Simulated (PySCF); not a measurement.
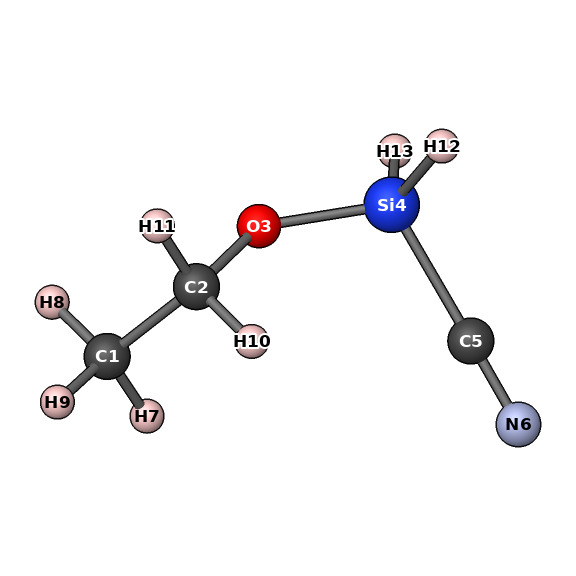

The questions are on isotropic NMR shieldings of the C atoms. Geometry: an image of a reaction path computed with GFN2-xTB, not a minimum. Properties computed with GIAO PBE0/pcSseg-1 NMR shielding, non-relativistic, gas phase (PySCF 2.14.0).

Give the isotropic NMR shieldings of the C atoms atom by atom.

```tsv
atom	σ (ppm)
C1	166.2
C2	123.4
C5	61.8
```

The PBE0/pcSseg-1 NMR shielding run behind this (13 atoms in its input) took 10 s on one thread of Arm Neoverse V2, with a peak memory of 0.72 GiB. The host was shared, so the time is rough.
